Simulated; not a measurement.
Geometry relaxation of BNH7OF

- system: BNH7OF
- method: RKS PBE-D4/6-31G*

The input holds or restrains some coordinates. It belongs to a series of runs on one base structure; here: pulled along the bonds that form and break, towards end B. Figures and captions count atoms from 1; the log counts them from 0 in places.

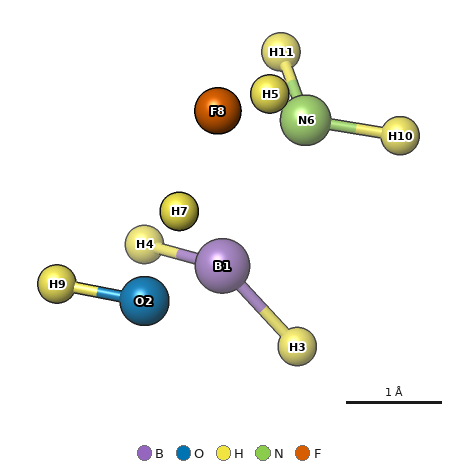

*The input geometry (ball-and-stick view, seen at a tilt; atoms are numbered from 1 in the order of the input).*

Bond lengths as drawn: B–H 1.17 Å, H–N 1.01 Å and H–O 0.96 Å.

**Input file**
```yaml
crystal:
  periodic: [false, false, false]
  atoms:
    - { symbol: B, position_ang: [-0.0204, -1.0767, -0.0927] }
    - { symbol: O, position_ang: [1.0256, -0.1964, -1.1789] }
    - { symbol: H, position_ang: [-0.7873, -1.6408, -0.7695] }
    - { symbol: H, position_ang: [0.6641, -1.6518, 0.6647] }
    - { symbol: H, position_ang: [-0.3484, 1.3365, 0.3262] }
    - { symbol: "N", position_ang: [-0.8939, 0.2172, 0.8057] }
    - { symbol: H, position_ang: [0.7396, 1.0163, -0.932] }
    - { symbol: F, position_ang: [0.3547, 2.015, -0.3817] }
    - { symbol: H, position_ang: [1.9029, -0.3161, -0.8181] }
    - { symbol: H, position_ang: [-1.8749, 0.1852, 0.5767] }
    - { symbol: H, position_ang: [-0.7621, 0.1117, 1.7996] }
basis:
  gaussian: { orbitals: "6-31G*" }
hamiltonian:
  xc: pbe
  dispersion: d4
relax:
  f_tol: 0.15
  max_steps: 25
  restrain:
    - { distance: [0, 5], at: 1.55, k: 30.0 }
    - { distance: [4, 7], at: 0.88, k: 30.0 }
    - { distance: [6, 1], at: 0.97, k: 30.0 }
    - { distance: [0, 1], at: 2.8, k: 30.0 }
    - { distance: [4, 5], at: 2.32, k: 30.0 }
    - { distance: [6, 7], at: 2.18, k: 30.0 }
```

Command:
```bash
dft run input.yaml --threads 2 --pin off --max-ram 3072MiB --backend cpu --events-out ev --progress --plain --runs-dir out
```

**The program's output**
```
The last accepted step is kept in [file] (removed where the run ends without a failure and the disk answers)
Engine: dft, x86_64-unknown-linux-gnu
Functional definition: PBE
  parameter kappa = 0.804
  parameter beta = 0.06672455060314922
  exchange = pbe_x(kappa = kappa, mu = beta*pi^2/3)
  correlation = pbe_c(beta = beta)
912 factors; their error is unknown
mean field evaluation 1: about -7028.5038 eV, gradient 6.6e1 eV
mean field evaluation 2: about -7012.6866 eV, gradient 1.1e2 eV
mean field evaluation 4: about -7036.4633 eV, gradient 5.5e0 eV
mean field evaluation 8: about -7036.5057 eV, gradient 2.3e-1 eV
mean field evaluation 16: about -7036.4587 eV, gradient 5.1e-5 eV
mean field -7036.45874523 eV, -258.5850894042 hartree, gradient 5.1e-5 eV, S^2 0.000000; 0 other end points of the search recorded, 0 dependent functions left out
the calculation of the forces begins
reference -7036.45876898 eV, -258.5850902770 hartree; 18, 18 occupied and 56, 56 virtual orbitals, 912 factors
relax step   1: F+E_penalty+E_count = -7036.59627618 eV  Δ(F+E_penalty+E_count) = +0.000e0 eV  max|allowed force component| = 3.135e0 eV/Å  E_restraint = 49.43666652 eV  max|allowed force component, restraints' pulls added| = 3.378e1 eV/Å  Δτ_max = 0.0000 Å  (26 SCF iters, accepted)
  distance B 0 - N 5 = 1.8012 Å
  distance H 4 - F 7 = 1.2066 Å
  distance H 6 - O 1 = 1.2702 Å
  distance B 0 - O 1 = 1.7461 Å
  distance H 4 - N 5 = 1.3343 Å
  distance H 6 - F 7 = 1.2035 Å
these checks for a lower state are left out or cut short: starts, cluster_reference, orbital_swaps, neighbouring_geometries, increment
912 factors; their error is unknown
mean field -7036.24386136 eV, -258.5771925677 hartree, gradient 1.4e-5 eV, S^2 0.000000; 0 other end points of the search recorded, 0 dependent functions left out
[... from here on the field's lines of each further geometry are left out, up to the last ...]
relax step   2: F+E_penalty+E_count = -7036.37684572 eV  Δ(F+E_penalty+E_count) = +2.194e-1 eV  max|allowed force component| = 2.825e0 eV/Å  E_restraint = 19.97073315 eV  max|allowed force component, restraints' pulls added| = 2.084e1 eV/Å  Δτ_max = 0.1950 Å  (34 SCF iters, accepted)
relax step   3: F+E_penalty+E_count = -7036.11932291 eV  Δ(F+E_penalty+E_count) = +2.575e-1 eV  max|allowed force component| = 3.731e0 eV/Å  E_restraint = 4.35967593 eV  max|allowed force component, restraints' pulls added| = 1.106e1 eV/Å  Δτ_max = 0.1949 Å  (33 SCF iters, accepted)
relax step   4: F+E_penalty+E_count = -7036.16298749 eV  Δ(F+E_penalty+E_count) = -4.366e-2 eV  max|allowed force component| = 1.561e0 eV/Å  E_restraint = 0.24125328 eV  max|allowed force component, restraints' pulls added| = 1.836e0 eV/Å  Δτ_max = 0.1934 Å  (35 SCF iters, accepted)
relax step   5: F+E_penalty+E_count = -7036.16280421 eV  Δ(F+E_penalty+E_count) = +1.833e-4 eV  max|allowed force component| = 1.257e0 eV/Å  E_restraint = 0.10419754 eV  max|allowed force component, restraints' pulls added| = 6.724e-1 eV/Å  Δτ_max = 0.1932 Å  (29 SCF iters, accepted)
relax step   6: F+E_penalty+E_count = -7036.17173455 eV  Δ(F+E_penalty+E_count) = -8.930e-3 eV  max|allowed force component| = 1.746e0 eV/Å  E_restraint = 0.10712404 eV  max|allowed force component, restraints' pulls added| = 6.392e-1 eV/Å  Δτ_max = 0.1615 Å  (34 SCF iters, accepted)
relax step   7: F+E_penalty+E_count = -7036.21272302 eV  Δ(F+E_penalty+E_count) = -4.099e-2 eV  max|allowed force component| = 1.518e0 eV/Å  E_restraint = 0.15600110 eV  max|allowed force component, restraints' pulls added| = 2.235e0 eV/Å  Δτ_max = 0.1979 Å  (28 SCF iters, rejected (line search))
relax step   8: F+E_penalty+E_count = -7036.20997145 eV  Δ(F+E_penalty+E_count) = -3.824e-2 eV  max|allowed force component| = 1.563e0 eV/Å  E_restraint = 0.10231574 eV  max|allowed force component, restraints' pulls added| = 2.989e-1 eV/Å  Δτ_max = 0.0989 Å  (29 SCF iters, accepted)
relax step   9: F+E_penalty+E_count = -7036.22211161 eV  Δ(F+E_penalty+E_count) = -1.214e-2 eV  max|allowed force component| = 1.406e0 eV/Å  E_restraint = 0.09904695 eV  max|allowed force component, restraints' pulls added| = 7.056e-2 eV/Å  Δτ_max = 0.1000 Å  (29 SCF iters, accepted)
relax step  10: F+E_penalty+E_count = -7036.23355795 eV  Δ(F+E_penalty+E_count) = -1.145e-2 eV  max|allowed force component| = 1.381e0 eV/Å  E_restraint = 0.12187558 eV  max|allowed force component, restraints' pulls added| = 1.223e0 eV/Å  Δτ_max = 0.1440 Å  (28 SCF iters, rejected (line search))
relax step  11: F+E_penalty+E_count = -7036.22900708 eV  Δ(F+E_penalty+E_count) = -6.895e-3 eV  max|allowed force component| = 1.436e0 eV/Å  E_restraint = 0.10297319 eV  max|allowed force component, restraints' pulls added| = 2.256e-1 eV/Å  Δτ_max = 0.0695 Å  (29 SCF iters, accepted)
the calculation of the forces begins
reference -7036.12035558 eV, -258.5726538140 hartree; 18, 18 occupied and 56, 56 virtual orbitals, 912 factors
relax step  12: F+E_penalty+E_count = -7036.23415234 eV  Δ(F+E_penalty+E_count) = -5.145e-3 eV  max|allowed force component| = 1.410e0 eV/Å  E_restraint = 0.10479984 eV  max|allowed force component, restraints' pulls added| = 4.263e-2 eV/Å  Δτ_max = 0.0750 Å  (28 SCF iters, accepted)
```

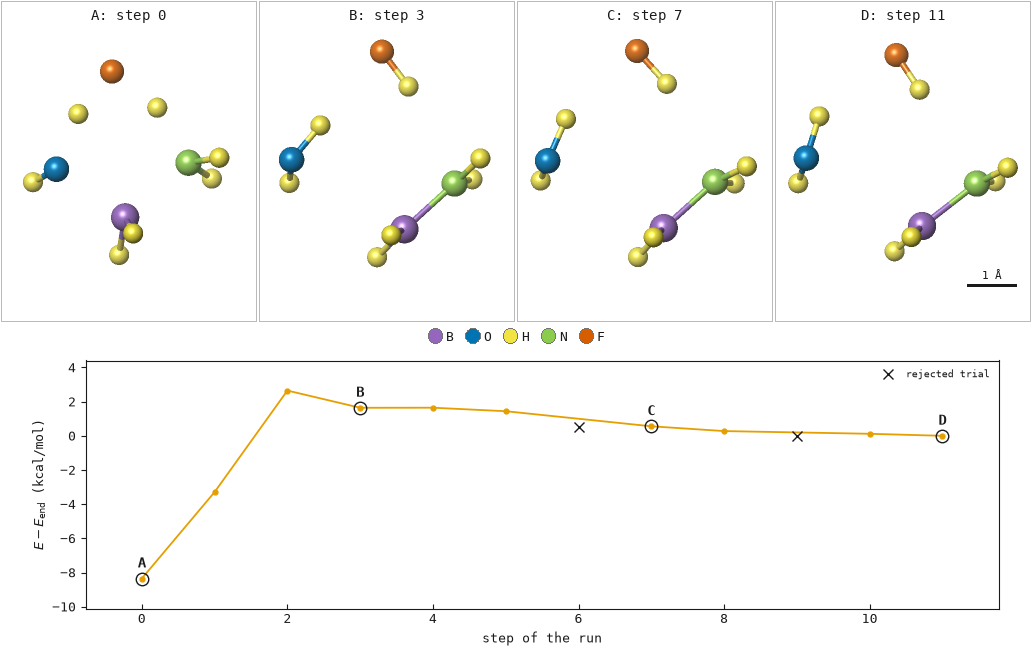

*Frames of the restrained relaxation (ball-and-stick view, seen at a tilt) above the curves, on which the letters mark them (the first geometry is step 0 here and step 1 in the log).*

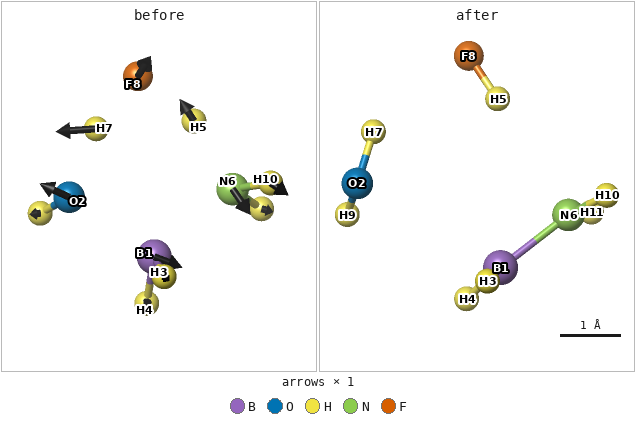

*Before (left) and after (right) the restrained relaxation, at one scale (ball-and-stick view, seen at a tilt). The black arrows give the displacements, at true length.*

H7 moves most after the best rigid fit: 0.69 Å. Largest moves by element: H 0.69 Å, O 0.56 Å, N 0.54 Å, B 0.51 Å, F 0.49 Å. Distances before and after: B1–N6 1.801 → 1.483 Å, O2–H7 1.270 → 0.976 Å, H5–F8 1.207 → 0.927 Å, B1–H4 1.172 → 1.207 Å. New bonds form: H5–F8 (1.21 → 0.93 Å), O2–H7 (1.27 → 0.98 Å). Among the angles that change: H3–B1–H4 121.4° → 124.7°, H10–N6–H11 110.4° → 113.3°. The energy rises by 8.35 kcal/mol in 11 geometry steps. The largest force component goes from 3.1 to 1.4 eV/Å. The line search rejected the trial steps at points 6, 9 (counted from 0) and went back. (Atoms are counted from 1 in the order of the input.)

```
  distance B 0 - N 5 = 1.4825 Å
  distance H 4 - F 7 = 0.9269 Å
  distance H 6 - O 1 = 0.9759 Å
  distance B 0 - O 1 = 2.7963 Å
  distance H 4 - N 5 = 2.3090 Å
  distance H 6 - F 7 = 2.1717 Å
912 factors; their error is unknown
mean field -7036.12033081 eV, -258.5726529034 hartree, gradient 2.5e-5 eV, S^2 0.000000; 1 other end points of the search recorded, 0 dependent functions left out
the calculation of the forces begins
reference -7036.12035558 eV, -258.5726538140 hartree; 18, 18 occupied and 56, 56 virtual orbitals, 912 factors
Total energy: -7036.23417712 eV, -258.5768366782 hartree
Atom 0 at    -0.374412    -1.220325     0.245579 Å, force    -0.991498     1.410195     0.945170 eV/Å
Atom 1 at     1.355761    -0.022257    -1.595741 Å, force    -0.062375    -0.187108     0.010811 eV/Å
Atom 2 at    -0.873683    -1.716645    -0.726462 Å, force     0.019901     0.004744     0.009296 eV/Å
Atom 3 at     0.680448    -1.557320     0.724888 Å, force    -0.042633    -0.003821     0.001639 eV/Å
Atom 4 at    -0.198542     1.681423     0.087987 Å, force    -0.889477    -1.362713     0.425080 eV/Å
Atom 5 at    -1.160701    -0.211456     0.995139 Å, force     1.205393    -1.109272    -1.146631 eV/Å
Atom 6 at     1.274332     0.919534    -1.353431 Å, force    -0.107588     0.319096     0.187386 eV/Å
Atom 7 at     0.316690     2.424684    -0.115010 Å, force     0.864315     0.916067    -0.433917 eV/Å
Atom 8 at     2.020244    -0.358586    -0.963138 Å, force    -0.000858     0.006051     0.003313 eV/Å
Atom 9 at    -2.131813    -0.012419     0.759754 Å, force    -0.008007    -0.015290     0.010209 eV/Å
Atom 10 at    -0.908425     0.073469     1.940435 Å, force     0.012827     0.022051    -0.012358 eV/Å
Dipole moment:    -0.221775     0.040731     0.564026 e Å
```

**Trajectory as extended XYZ (Å, eV, eV/Å), 12 frames, from step=1 to step=12**
```
11
Properties=species:S:1:pos:R:3:forces:R:3 step=1 energy=-7036.59628
B    -0.0204   -1.0767   -0.0927    0.0306   3.1351  -0.0860
O     1.0256   -0.1964   -1.1789   -2.4800   0.5287   0.9272
H    -0.7873   -1.6408   -0.7695   -0.6161  -0.4151  -0.5220
H     0.6641   -1.6518    0.6647    0.5727  -0.4215   0.5805
H    -0.3484    1.3365    0.3262   -0.7321  -1.5747   0.6975
N    -0.8939    0.2172    0.8057    2.4361   0.0173  -2.3612
H     0.7396    1.0163   -0.9320    0.2507  -0.8725   0.0353
F     0.3547    2.0150   -0.3817    0.2377  -0.0987  -0.3946
H     1.9029   -0.3161   -0.8181    1.0297  -0.1339   0.4625
H    -1.8749    0.1852    0.5767   -0.7168  -0.0857  -0.0158
H    -0.7621    0.1117    1.7996   -0.0124  -0.0789   0.6766
11
Properties=species:S:1:pos:R:3:forces:R:3 step=2 energy=-7036.37685
B    -0.1533   -1.1342    0.0378   -1.0612   2.8246   0.8295
O     1.1212   -0.1020   -1.3071   -1.8546   1.0010   0.8658
H    -0.8088   -1.6587   -0.7769   -0.3525  -0.3962  -0.5800
H     0.6716   -1.6688    0.6840    0.6001  -0.2876   0.3151
H    -0.2692    1.4996    0.2587    0.2091  -0.1404  -0.2163
N    -0.9284    0.0574    0.8312    2.1421  -0.8103  -2.1491
H     0.8047    0.8901   -1.0125    0.9970  -1.6084  -0.4617
F     0.3067    2.1559   -0.3127   -0.5254  -0.6063   0.4743
H     1.9302   -0.3074   -0.8146    0.4388   0.2516   0.2651
H    -1.9016    0.1711    0.5857   -0.5357  -0.1301   0.0654
H    -0.7731    0.0970    1.8264   -0.0576  -0.0979   0.5918
11
Properties=species:S:1:pos:R:3:forces:R:3 step=3 energy=-7036.11932
B    -0.2808   -1.2036    0.1678   -0.6966   1.4595   0.3492
O     1.2155   -0.0360   -1.4274    1.3666  -3.5076  -0.9128
H    -0.8106   -1.6642   -0.7898   -0.1620  -0.2106  -0.1913
H     0.6854   -1.6720    0.6864    0.2042  -0.1433   0.2312
H    -0.2080    1.6667    0.2084   -2.6564  -3.7312   2.5669
N    -0.9715   -0.0961    0.8650    0.8648  -0.8183  -0.9035
H     0.8794    0.7574   -1.1003   -0.9876   3.1888   1.2383
F     0.2431    2.2835   -0.2285    2.5454   3.4539  -2.4581
H     1.9337   -0.3035   -0.8079   -0.3163   0.3217  -0.2704
H    -1.9124    0.1707    0.5865   -0.1765  -0.0813   0.0605
H    -0.7739    0.0973    1.8397    0.0143   0.0684   0.2900
11
Properties=species:S:1:pos:R:3:forces:R:3 step=4 energy=-7036.16299
B    -0.3496   -1.2891    0.2300   -0.4193   1.3993   0.2629
O     1.3528   -0.0488   -1.5528    0.8580  -1.3759   0.1109
H    -0.8181   -1.6898   -0.7977   -0.1163  -0.1469   0.0953
H     0.6859   -1.6909    0.6982   -0.1254  -0.1230   0.1701
H    -0.2129    1.7771    0.2236   -0.9184  -1.5610   0.8577
N    -1.0460   -0.2143    0.9304    0.7167  -0.4590  -0.5612
H     0.9317    0.7284   -1.1975   -0.5317   1.3967   0.4552
F     0.2238    2.4723   -0.1906    0.8683   1.1142  -0.8476
H     1.9490   -0.3262   -0.8120   -0.3125   0.1651  -0.4975
H    -1.9375    0.1704    0.6023    0.0980  -0.2567   0.1719
H    -0.7791    0.1111    1.8661   -0.1175  -0.1527  -0.2178
11
Properties=species:S:1:pos:R:3:forces:R:3 step=5 energy=-7036.16280
B    -0.3347   -1.2332    0.1958   -1.2569   0.7959   1.1882
O     1.4318   -0.0394   -1.6063   -0.0736  -0.1948   0.4341
H    -0.8826   -1.7406   -0.7542    0.1745   0.2485   0.0307
H     0.6256   -1.7306    0.7491    0.0286   0.3100  -0.2143
H    -0.1837    1.7839    0.1902   -0.7603  -1.2301   0.6168
N    -1.0810   -0.1987    0.9558    0.6440  -0.7033  -1.1848
H     1.0570    0.8164   -1.3131    0.0135   0.2848   0.0370
F     0.2566    2.5033   -0.1981    0.6865   0.7224  -0.6292
H     1.9974   -0.2952   -0.8439   -0.0748   0.0646  -0.2263
H    -2.0522    0.0622    0.7141    0.5893  -0.1857   0.0660
H    -0.8343    0.0721    1.9105    0.0291  -0.1124  -0.1181
11
Properties=species:S:1:pos:R:3:forces:R:3 step=6 energy=-7036.17173
B    -0.3958   -1.3115    0.2290   -0.3592   1.7464   0.6588
O     1.3731   -0.0813   -1.5537    0.3356   0.0546   0.6083
H    -0.9230   -1.7883   -0.7380   -0.0494  -0.0219   0.0550
H     0.6289   -1.7273    0.7223   -0.1581  -0.0322  -0.0139
H    -0.2553    1.9142    0.2531   -0.5331  -0.9767   0.3982
N    -1.0422   -0.1550    0.9080    0.5159  -1.2678  -0.7248
H     1.1337    0.8464   -1.3282   -0.1749   0.0151   0.0409
F     0.2747    2.5129   -0.2308    0.5807   0.4696  -0.5069
H     2.0556   -0.2778   -0.8631   -0.3754   0.0142  -0.4257
H    -2.0297    0.0340    0.7144    0.1289   0.0029  -0.0496
H    -0.8201    0.0339    1.8870    0.0891  -0.0043  -0.0404
11
Properties=species:S:1:pos:R:3:forces:R:3 step=7 energy=-7036.21272 accepted=F
B    -0.3854   -1.2838    0.2247   -0.7564   1.5185   0.9355
O     1.3754   -0.0488   -1.5524    0.0317  -0.0116   0.3670
H    -0.9188   -1.7622   -0.7384    0.0108   0.0460  -0.0046
H     0.6222   -1.7181    0.7301   -0.0447   0.0406  -0.0488
H    -0.1964    1.7877    0.1128    0.0254   0.0002   0.0468
N    -1.0781   -0.1806    0.9496    0.8220  -1.1914  -1.0731
H     1.1145    0.8627   -1.2972   -0.0235   0.1372   0.0216
F     0.2992    2.5484   -0.2011   -0.0995  -0.5607  -0.0156
H     2.0667   -0.2613   -0.8863   -0.1643   0.0152  -0.1877
H    -2.0567    0.0303    0.7376    0.1427  -0.0176  -0.0003
H    -0.8426    0.0258    1.9206    0.0558   0.0236  -0.0406
11
Properties=species:S:1:pos:R:3:forces:R:3 step=8 energy=-7036.20997
B    -0.3846   -1.2677    0.2304   -0.7538   1.5635   0.7834
O     1.3904   -0.0740   -1.5684    0.1138  -0.1722   0.2743
H    -0.9010   -1.7304   -0.7489   -0.0153  -0.0085   0.0221
H     0.6319   -1.6868    0.7257   -0.0291   0.0038   0.0060
H    -0.2296    1.8316    0.2053   -0.6780  -1.1222   0.5058
N    -1.0910   -0.1763    0.9531    1.0116  -1.2394  -1.0151
H     1.1517    0.8490   -1.3511   -0.1517   0.2731   0.1371
F     0.2815    2.4852   -0.2180    0.6825   0.6156  -0.5715
H     2.0700   -0.2817   -0.8896   -0.1622   0.0212  -0.1803
H    -2.0673    0.0215    0.7401   -0.0392   0.0328  -0.0235
H    -0.8522    0.0297    1.9213    0.0213   0.0323   0.0616
11
Properties=species:S:1:pos:R:3:forces:R:3 step=9 energy=-7036.22211
B    -0.3740   -1.2273    0.2413   -0.9882   1.4061   0.9335
O     1.3840   -0.0585   -1.5926   -0.0030  -0.2152   0.0957
H    -0.8686   -1.6837   -0.7512   -0.0063   0.0004  -0.0011
H     0.6448   -1.6295    0.7425    0.0168   0.0263   0.0017
H    -0.2249    1.7468    0.1524   -0.8535  -1.3416   0.5663
N    -1.1383   -0.1997    0.9939    1.1894  -1.1102  -1.1436
H     1.2074    0.8700   -1.3487   -0.1144   0.3272   0.1783
F     0.2840    2.4481   -0.1766    0.8466   0.8596  -0.5926
H     2.0891   -0.3237   -0.9673   -0.0703   0.0366  -0.0467
H    -2.1041    0.0164    0.7516   -0.0097   0.0010   0.0128
H    -0.8995    0.0411    1.9550   -0.0076   0.0098  -0.0043
11
Properties=species:S:1:pos:R:3:forces:R:3 step=10 energy=-7036.23356 accepted=F
B    -0.3721   -1.2165    0.2517   -1.1236   1.3812   1.0188
O     1.3608   -0.0253   -1.5936   -0.0448  -0.1669   0.0755
H    -0.8560   -1.6719   -0.7466   -0.0038  -0.0055   0.0038
H     0.6506   -1.6044    0.7553    0.0402   0.0381  -0.0103
H    -0.1908    1.6526    0.0489   -0.4469  -0.6881   0.3021
N    -1.1615   -0.2149    1.0135    1.2714  -1.1129  -1.2116
H     1.2460    0.9127   -1.3451   -0.0287   0.2610   0.1687
F     0.2971    2.4402   -0.1217    0.3961   0.2245  -0.2710
H     2.0640   -0.3398   -0.9893   -0.0716   0.0730  -0.0341
H    -2.1245    0.0072    0.7626    0.0333  -0.0026   0.0234
H    -0.9137    0.0602    1.9642   -0.0216  -0.0018  -0.0653
11
Properties=species:S:1:pos:R:3:forces:R:3 step=11 energy=-7036.22901
B    -0.3773   -1.2294    0.2467   -0.9946   1.4363   0.9457
O     1.3692   -0.0420   -1.5866   -0.0264  -0.1745   0.0795
H    -0.8681   -1.6853   -0.7479   -0.0122  -0.0135   0.0062
H     0.6467   -1.6210    0.7457    0.0148   0.0170  -0.0012
H    -0.2021    1.7031    0.1035   -0.7972  -1.2730   0.4808
N    -1.1456   -0.2054    0.9990    1.1976  -1.1302  -1.1554
H     1.2261    0.8945   -1.3487   -0.0866   0.2908   0.1652
F     0.2892    2.4485   -0.1536    0.7675   0.8001  -0.4809
H     2.0741   -0.3253   -0.9698   -0.0546   0.0349  -0.0313
H    -2.1116    0.0112    0.7570    0.0017   0.0060   0.0121
H    -0.9008    0.0513    1.9547   -0.0099   0.0062  -0.0206
11
Properties=species:S:1:pos:R:3:forces:R:3 step=12 energy=-7036.23415
B    -0.3744   -1.2203    0.2456   -0.9915   1.4102   0.9452
O     1.3558   -0.0223   -1.5957   -0.0624  -0.1871   0.0108
H    -0.8737   -1.7166   -0.7265    0.0199   0.0047   0.0093
H     0.6804   -1.5573    0.7249   -0.0426  -0.0038   0.0016
H    -0.1985    1.6814    0.0880   -0.8895  -1.3627   0.4251
N    -1.1607   -0.2115    0.9951    1.2054  -1.1093  -1.1466
H     1.2743    0.9195   -1.3534   -0.1076   0.3191   0.1874
F     0.3167    2.4247   -0.1150    0.8643   0.9161  -0.4339
H     2.0202   -0.3586   -0.9631   -0.0009   0.0061   0.0033
H    -2.1318   -0.0124    0.7598   -0.0080  -0.0153   0.0102
H    -0.9084    0.0735    1.9404    0.0128   0.0221  -0.0124
```

**Summary**

| quantity | value |
| --- | --- |
| outcome | converged under the restraints of the input |
| total energy | −7036.2342 eV |
| mean-field energy | −7036.1204 eV |
| largest force (length of the vector) at the end, held atoms and coordinates included | 2.000 eV/Å |
| hardware | 2 threads of AMD EPYC (Zen 5), 16 GiB of memory available, shared host |
| wall time | 6 s (CPU time 11 s) |
| peak memory | 0.17 GiB |
